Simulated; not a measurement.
**Run report: SnNH4Cl (charge +1), geometry relaxation**

System: SnNH4Cl, charge +1, multiplicity 2.
Method: B3LYP/def2-SVP, UKS, core potentials def2-SVP.

The geometry comes from this level: PBE0-D4/def2-TZVP. Figures and captions count atoms from 1; the log counts them from 0 in places.

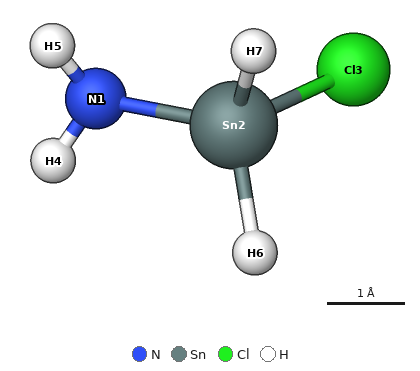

Figure 1. The structure as given in the input (ball-and-stick view, seen at a tilt; atoms are numbered from 1 in the order of the input). Sticks mark near contacts.

**Summary**

- outcome: converged
- total energy: −731.253243 hartree
- basis functions: 78
- largest force: 0.001 eV/Å
- ⟨S²⟩: 0.755
- SCF solution under orbital rotations: stable
- hardware: 1 thread of Arm Neoverse V1, 112 GiB of memory available, shared host
- wall time: 2.1 min
- peak memory: 0.23 GiB

**The input**
```yaml
crystal:
  periodic: [false, false, false]
  atoms:
    - {symbol: N, position_ang: [-0.972800, -0.020100, -0.835200]}
    - {symbol: Sn, position_ang: [0.562300, 0.041400, 0.449100]}
    - {symbol: Cl, position_ang: [0.846400, -2.133500, 1.251000]}
    - {symbol: H, position_ang: [-1.803500, 0.485500, -0.566500]}
    - {symbol: H, position_ang: [-0.756400, 0.165200, -1.803000]}
    - {symbol: H, position_ang: [0.172800, 0.976800, 1.814600]}
    - {symbol: H, position_ang: [2.012400, 0.416800, -0.355700]}
basis:
  gaussian: {orbitals: def2-SVP}
total_charge: 1
magnetization: {spin_polarized: true, initial_magnetization: 1}
hamiltonian: {xc: {name: B3LYP}}
relax: {}
```

Launched with:
```bash
dft run molecule.yaml --threads 1 --pin off --max-ram 3480MiB --events-out events.jsonl --progress --plain --runs-dir runs
```

**The program's output**
```
The last accepted step is kept in runs//last_step.txt (removed where the run ends without a failure and the disk answers)
Functional definition: B3LYP
  name "B3LYP"
  parameter a0 = 0.2
  parameter ax = 0.72
  parameter ac = 0.81
  exchange = (1 - a0 - ax)*slater_x + ax*b88_x + a0*exact_x
  correlation = (1 - ac)*vwn_rpa_c + ac*lyp_c
913 factors; integrals over basis functions are off by at most 3.7e-4 eV
mean field evaluation 1: about -19881.7103 eV, gradient 5.8e1 eV
mean field evaluation 2: about -19813.6118 eV, gradient 1.0e2 eV
mean field evaluation 4: about -19893.0995 eV, gradient 2.7e1 eV
mean field evaluation 8: about -19897.5191 eV, gradient 6.1e-1 eV
mean field evaluation 16: about -19897.5471 eV, gradient 1.2e-1 eV
mean field evaluation 32: about -19897.5325 eV, gradient 3.4e-1 eV
mean field evaluation 64: about -19897.5483 eV, gradient 5.7e-4 eV
mean field evaluation 96: about -19897.5243 eV, gradient 3.4e-1 eV
mean field -19897.54829012 eV, -731.2214126193 hartree, gradient 5.9e-6 eV, S^2 0.757234; 12 other end points of the search recorded, 0 dependent functions left out
the calculation of the forces begins
reference -19897.54852653 eV, -731.2214213072 hartree; 25, 24 occupied and 53, 54 virtual orbitals, 913 factors
relax step   1: F+E_penalty+E_count = -19897.54829012 eV  Δ(F+E_penalty+E_count) = +0.000e0 eV  max|allowed force component| = 2.880e0 eV/Å  Δτ_max = 0.0000 Å  (333 SCF iters, accepted)
these checks for a lower state are left out or cut short: starts, cluster_reference, orbital_swaps, neighbouring_geometries, increment
913 factors; integrals over basis functions are off by at most 5.5e-4 eV
mean field -19898.20065655 eV, -731.2453866434 hartree, gradient 1.8e-5 eV, S^2 0.754651; 0 other end points of the search recorded, 0 dependent functions left out
[... from here on the field's lines of each further geometry are left out, up to the last ...]
relax step   2: F+E_penalty+E_count = -19898.20065655 eV  Δ(F+E_penalty+E_count) = -6.524e-1 eV  max|allowed force component| = 1.675e0 eV/Å  Δτ_max = 0.1919 Å  (43 SCF iters, accepted)
relax step   3: F+E_penalty+E_count = -19898.24535097 eV  Δ(F+E_penalty+E_count) = -4.469e-2 eV  max|allowed force component| = 2.152e0 eV/Å  Δτ_max = 0.1986 Å  (37 SCF iters, accepted)
relax step   4: F+E_penalty+E_count = -19898.36409322 eV  Δ(F+E_penalty+E_count) = -1.187e-1 eV  max|allowed force component| = 8.962e-1 eV/Å  Δτ_max = 0.1587 Å  (36 SCF iters, accepted)
relax step   5: F+E_penalty+E_count = -19898.39062318 eV  Δ(F+E_penalty+E_count) = -2.653e-2 eV  max|allowed force component| = 2.220e-1 eV/Å  Δτ_max = 0.0981 Å  (34 SCF iters, accepted)
relax step   6: F+E_penalty+E_count = -19898.39871553 eV  Δ(F+E_penalty+E_count) = -8.092e-3 eV  max|allowed force component| = 1.411e-1 eV/Å  Δτ_max = 0.0327 Å  (34 SCF iters, accepted)
relax step   7: F+E_penalty+E_count = -19898.40150934 eV  Δ(F+E_penalty+E_count) = -2.794e-3 eV  max|allowed force component| = 1.234e-1 eV/Å  Δτ_max = 0.0270 Å  (34 SCF iters, accepted)
relax step   8: F+E_penalty+E_count = -19898.40728840 eV  Δ(F+E_penalty+E_count) = -5.779e-3 eV  max|allowed force component| = 3.376e-2 eV/Å  Δτ_max = 0.0647 Å  (34 SCF iters, accepted)
relax step   9: F+E_penalty+E_count = -19898.40856870 eV  Δ(F+E_penalty+E_count) = -1.280e-3 eV  max|allowed force component| = 2.838e-2 eV/Å  Δτ_max = 0.0218 Å  (28 SCF iters, accepted)
relax step  10: F+E_penalty+E_count = -19898.41108779 eV  Δ(F+E_penalty+E_count) = -2.519e-3 eV  max|allowed force component| = 1.907e-2 eV/Å  Δτ_max = 0.0526 Å  (33 SCF iters, accepted)
relax step  11: F+E_penalty+E_count = -19898.41186653 eV  Δ(F+E_penalty+E_count) = -7.787e-4 eV  max|allowed force component| = 1.742e-1 eV/Å  Δτ_max = 0.1557 Å  (33 SCF iters, accepted)
relax step  12: F+E_penalty+E_count = -19898.41332933 eV  Δ(F+E_penalty+E_count) = -1.463e-3 eV  max|allowed force component| = 1.772e-1 eV/Å  Δτ_max = 0.0205 Å  (35 SCF iters, accepted)
relax step  13: F+E_penalty+E_count = -19898.41383631 eV  Δ(F+E_penalty+E_count) = -5.070e-4 eV  max|allowed force component| = 1.022e-1 eV/Å  Δτ_max = 0.0126 Å  (29 SCF iters, accepted)
relax step  14: F+E_penalty+E_count = -19898.41419897 eV  Δ(F+E_penalty+E_count) = -3.627e-4 eV  max|allowed force component| = 1.626e-2 eV/Å  Δτ_max = 0.0202 Å  (29 SCF iters, accepted)
the calculation of the forces begins
reference -19898.41444871 eV, -731.2532433603 hartree; 25, 24 occupied and 53, 54 virtual orbitals, 913 factors
relax step  15: F+E_penalty+E_count = -19898.41421265 eV  Δ(F+E_penalty+E_count) = -1.367e-5 eV  max|allowed force component| = 1.343e-3 eV/Å  Δτ_max = 0.0039 Å  (27 SCF iters, accepted)
913 factors; integrals over basis functions are off by at most 4.7e-4 eV
mean field evaluation 224: about -19898.4142 eV, gradient 3.0e-4 eV
```

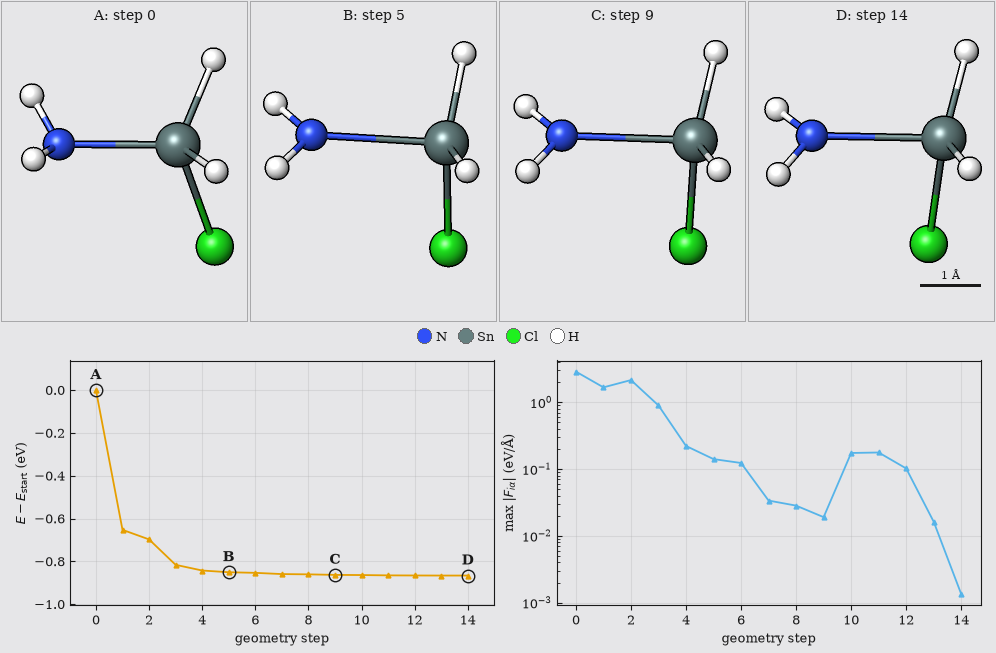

Figure 2. Frames of the relaxation (ball-and-stick view, seen at a tilt) above the curves, on which the letters mark them (the first geometry is step 0 here and step 1 in the log).

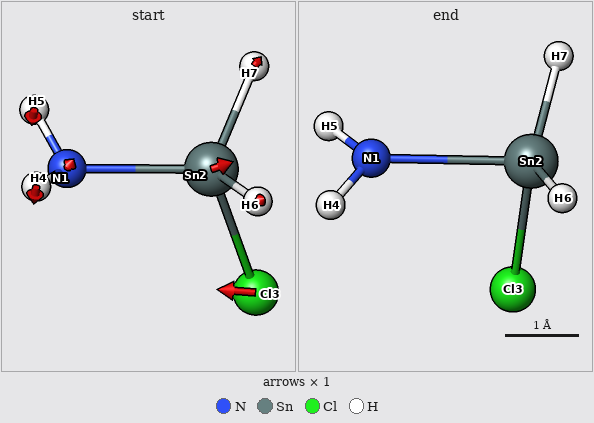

Figure 3. Before (left) and after (right) the relaxation, at one scale (ball-and-stick view, seen at a tilt). The red arrows give the displacements, at true length. Cl3 moves most after the best rigid fit: 0.56 Å. By element the largest moves are Cl 0.56 Å, Sn 0.35 Å, H 0.32 Å, N 0.21 Å. Among the contacts that change: N1–Sn2 2.002 → 2.221 Å, N1–H4 1.009 → 1.032 Å, Sn2–Cl3 2.335 → 2.342 Å, Sn2–H6 1.700 → 1.694 Å. Among the angles that change: N1–Sn2–Cl3 106.6° → 86.0°, H6–Sn2–H7 117.0° → 128.4°, N1–Sn2–H6 110.9° → 103.1°. The energy falls by 0.866 eV in 14 geometry steps. The largest force component goes from 2.9 to 0.0013 eV/Å. (Atoms are counted from 1 in the order of the input.)

```
mean field -19898.41421265 eV, -731.2532346852 hartree, gradient 2.3e-5 eV, S^2 0.755230; 1 other end points of the search recorded, 0 dependent functions left out
the calculation of the forces begins
reference -19898.41444871 eV, -731.2532433603 hartree; 25, 24 occupied and 53, 54 virtual orbitals, 913 factors
Total energy: -19898.41444871 eV, -731.2532433603 hartree
Atom 0 at    -0.879561     0.168331    -0.805187 Å, force    -0.000853    -0.000617    -0.000533 eV/Å
Atom 1 at     0.818054     0.195417     0.626420 Å, force     0.001108    -0.000138     0.000913 eV/Å
Atom 2 at     0.424472    -2.098585     0.884127 Å, force    -0.000153     0.001343    -0.000470 eV/Å
Atom 3 at    -1.870422     0.177799    -0.518315 Å, force    -0.000824     0.000143     0.000652 eV/Å
Atom 4 at    -0.798257    -0.148509    -1.783550 Å, force     0.000535    -0.000238    -0.000889 eV/Å
Atom 5 at     0.216038     1.113046     1.916980 Å, force    -0.000223    -0.000138     0.000550 eV/Å
Atom 6 at     2.150876     0.524601    -0.366176 Å, force     0.000409    -0.000355    -0.000224 eV/Å
Dipole moment:    -0.506318     0.649767    -0.596515 e Å
```

**Trajectory as extended XYZ (Å, eV, eV/Å), 15 frames, from step=1 to step=15**
```
7
Properties=species:S:1:pos:R:3:forces:R:3 step=1 energy=-19897.54829
N    -0.9728   -0.0201   -0.8352   -0.8361   0.5651  -0.7345
Sn    0.5623    0.0414    0.4491    2.8802  -0.2758   2.1071
Cl    0.8464   -2.1335    1.2510   -0.0958  -0.2733   0.0903
H    -1.8035    0.4855   -0.5665   -1.2115   0.0538   0.0924
H    -0.7564    0.1652   -1.8030   -0.1046  -0.2070  -1.1619
H     0.1728    0.9768    1.8146   -0.4621   0.1015  -0.0394
H     2.0124    0.4168   -0.3557   -0.1700   0.0357  -0.3539
7
Properties=species:S:1:pos:R:3:forces:R:3 step=2 energy=-19898.20066
N    -0.9086    0.1415   -0.8209   -1.6745   0.5344  -1.4610
Sn    0.7199    0.0187    0.5563    1.0890  -0.1108   1.4198
Cl    0.8461   -2.2102    1.2971   -0.1650   0.3140  -0.2854
H    -1.8958    0.4415   -0.5882    0.8143  -0.4061  -0.0556
H    -0.8146    0.1329   -1.8702   -0.0091  -0.1588   0.7384
H     0.0763    0.9894    1.8304    0.1000  -0.1494  -0.3422
H     2.0379    0.4183   -0.4501   -0.1547  -0.0233  -0.0141
7
Properties=species:S:1:pos:R:3:forces:R:3 step=3 energy=-19898.24535
N    -0.8714    0.2741   -0.8238   -2.1521  -0.9315  -1.4384
Sn    0.8206    0.0781    0.6623    0.1053  -0.1976  -0.0114
Cl    0.7087   -2.2205    1.1541   -0.0795   0.4717  -0.1660
H    -1.9296    0.2978   -0.5885    1.7257   0.1592  -0.0998
H    -0.8519    0.0027   -1.8689    0.2983   0.5210   1.4964
H     0.1167    1.0561    1.8515    0.0749  -0.0078   0.0989
H     2.0682    0.4439   -0.4324    0.0274  -0.0150   0.1202
7
Properties=species:S:1:pos:R:3:forces:R:3 step=4 energy=-19898.36409
N    -0.9625    0.1521   -0.8685    0.8962   0.1478   0.6676
Sn    0.8088    0.0909    0.6452   -0.1192   0.0734  -0.1227
Cl    0.6697   -2.1767    1.1063   -0.0521  -0.0412  -0.0306
H    -1.9334    0.3314   -0.5975   -0.3749  -0.0317  -0.0768
H    -0.8522   -0.0168   -1.8732   -0.1622  -0.0955  -0.2969
H     0.2068    1.0669    1.9019   -0.0742  -0.0330  -0.0907
H     2.1242    0.4843   -0.3599   -0.1137  -0.0198  -0.0498
7
Properties=species:S:1:pos:R:3:forces:R:3 step=5 energy=-19898.39062
N    -0.8926    0.2063   -0.8260    0.0785  -0.1651   0.1252
Sn    0.8211    0.0945    0.6551   -0.0783   0.0628  -0.0876
Cl    0.6506   -2.1837    1.0930   -0.0351   0.0485  -0.0408
H    -1.8837    0.3134   -0.5756   -0.1899   0.0682   0.1086
H    -0.8268   -0.0285   -1.8243    0.0850  -0.0221  -0.2220
H     0.1265    1.0590    1.8624    0.0681   0.0035   0.0586
H     2.0661    0.4711   -0.4303    0.0717   0.0042   0.0579
7
Properties=species:S:1:pos:R:3:forces:R:3 step=6 energy=-19898.39872
N    -0.9095    0.1852   -0.8339    0.1411  -0.0485   0.1251
Sn    0.8155    0.0959    0.6503   -0.0584   0.0611  -0.0800
Cl    0.6467   -2.1802    1.0888   -0.0378   0.0188  -0.0338
H    -1.8997    0.3139   -0.5807   -0.0967   0.0097   0.0417
H    -0.8339   -0.0271   -1.8393    0.0231  -0.0270  -0.0914
H     0.1558    1.0655    1.8748    0.0159  -0.0073   0.0180
H     2.0863    0.4788   -0.4057    0.0128  -0.0068   0.0205
7
Properties=species:S:1:pos:R:3:forces:R:3 step=7 energy=-19898.40151
N    -0.9075    0.1851   -0.8322    0.1234  -0.0277   0.1026
Sn    0.8155    0.1145    0.6453   -0.0463  -0.0286  -0.0421
Cl    0.6298   -2.1673    1.0722   -0.0362   0.0512  -0.0414
H    -1.8989    0.3010   -0.5761   -0.0804   0.0027   0.0379
H    -0.8320   -0.0373   -1.8359    0.0208  -0.0272  -0.0717
H     0.1563    1.0632    1.8876    0.0302   0.0083  -0.0173
H     2.0979    0.4728   -0.4065   -0.0116   0.0213   0.0320
7
Properties=species:S:1:pos:R:3:forces:R:3 step=8 energy=-19898.40729
N    -0.9008    0.1796   -0.8253    0.0114  -0.0179   0.0129
Sn    0.8128    0.1301    0.6380   -0.0001  -0.0216   0.0051
Cl    0.5815   -2.1554    1.0308   -0.0291   0.0338  -0.0332
H    -1.8950    0.2718   -0.5621    0.0046  -0.0095   0.0069
H    -0.8244   -0.0600   -1.8268    0.0052  -0.0092   0.0077
H     0.1772    1.0771    1.8912    0.0008   0.0132   0.0041
H     2.1099    0.4888   -0.3916    0.0071   0.0113  -0.0035
7
Properties=species:S:1:pos:R:3:forces:R:3 step=9 energy=-19898.40857
N    -0.8989    0.1774   -0.8232    0.0284  -0.0070   0.0242
Sn    0.8157    0.1351    0.6392   -0.0246  -0.0137  -0.0177
Cl    0.5656   -2.1510    1.0165   -0.0219   0.0228  -0.0243
H    -1.8930    0.2633   -0.5581    0.0010  -0.0110   0.0051
H    -0.8222   -0.0677   -1.8232    0.0025  -0.0109   0.0053
H     0.1806    1.0816    1.8928    0.0028   0.0113   0.0091
H     2.1132    0.4934   -0.3897    0.0118   0.0084  -0.0017
7
Properties=species:S:1:pos:R:3:forces:R:3 step=10 energy=-19898.41109
N    -0.8935    0.1710   -0.8172   -0.0006   0.0191  -0.0059
Sn    0.8167    0.1502    0.6364   -0.0114  -0.0012  -0.0098
Cl    0.5283   -2.1381    0.9818   -0.0140   0.0042  -0.0130
H    -1.8880    0.2416   -0.5494    0.0091  -0.0150   0.0134
H    -0.8175   -0.0875   -1.8139    0.0112  -0.0152   0.0122
H     0.1912    1.0914    1.8991    0.0018   0.0045   0.0030
H     2.1240    0.5034   -0.3825    0.0040   0.0036   0.0001
7
Properties=species:S:1:pos:R:3:forces:R:3 step=11 energy=-19898.41187
N    -0.8811    0.1820   -0.8100   -0.1495  -0.1554  -0.0696
Sn    0.8218    0.1967    0.6293   -0.0341  -0.0015  -0.0311
Cl    0.4181   -2.0990    0.8790    0.0052   0.0547  -0.0094
H    -1.8758    0.1653   -0.5202    0.1742   0.0467  -0.0234
H    -0.8037   -0.1585   -1.7852    0.0240   0.0867   0.1393
H     0.2234    1.1173    1.9218    0.0023  -0.0189  -0.0164
H     2.1586    0.5282   -0.3605   -0.0221  -0.0122   0.0106
7
Properties=species:S:1:pos:R:3:forces:R:3 step=12 energy=-19898.41333
N    -0.8778    0.1632   -0.8025   -0.1772  -0.0058  -0.1381
Sn    0.8199    0.1902    0.6294    0.0085   0.0187   0.0011
Cl    0.4322   -2.1023    0.8918    0.0030  -0.0158   0.0067
H    -1.8745    0.1837   -0.5238    0.1372  -0.0056   0.0041
H    -0.8026   -0.1416   -1.7886    0.0302   0.0242   0.1223
H     0.2146    1.1137    1.9153    0.0045  -0.0092  -0.0041
H     2.1494    0.5252   -0.3672   -0.0061  -0.0064   0.0079
7
Properties=species:S:1:pos:R:3:forces:R:3 step=13 energy=-19898.41384
N    -0.8803    0.1697   -0.8063   -0.1022  -0.0278  -0.0729
Sn    0.8198    0.1877    0.6299   -0.0081   0.0105  -0.0095
Cl    0.4414   -2.1046    0.9001   -0.0021  -0.0110   0.0009
H    -1.8751    0.1872   -0.5252    0.0855   0.0042   0.0021
H    -0.8036   -0.1393   -1.7897    0.0205   0.0226   0.0745
H     0.2120    1.1099    1.9144    0.0023   0.0011   0.0034
H     2.1469    0.5216   -0.3688    0.0042   0.0005   0.0014
7
Properties=species:S:1:pos:R:3:forces:R:3 step=14 energy=-19898.41420
N    -0.8806    0.1678   -0.8058    0.0163   0.0082   0.0105
Sn    0.8181    0.1948    0.6265   -0.0020  -0.0041  -0.0002
Cl    0.4273   -2.0993    0.8867   -0.0004   0.0025  -0.0010
H    -1.8713    0.1797   -0.5192   -0.0087  -0.0028   0.0000
H    -0.7988   -0.1469   -1.7846   -0.0027  -0.0045  -0.0071
H     0.2155    1.1123    1.9172    0.0006  -0.0002  -0.0031
H     2.1510    0.5237   -0.3665   -0.0031   0.0008   0.0009
7
Properties=species:S:1:pos:R:3:forces:R:3 step=15 energy=-19898.41421
N    -0.8796    0.1683   -0.8052   -0.0009  -0.0006  -0.0005
Sn    0.8181    0.1954    0.6264    0.0011  -0.0001   0.0009
Cl    0.4245   -2.0986    0.8841   -0.0002   0.0013  -0.0005
H    -1.8704    0.1778   -0.5183   -0.0008   0.0001   0.0007
H    -0.7983   -0.1485   -1.7835    0.0005  -0.0002  -0.0009
H     0.2160    1.1130    1.9170   -0.0002  -0.0001   0.0006
H     2.1509    0.5246   -0.3662    0.0004  -0.0004  -0.0002
```
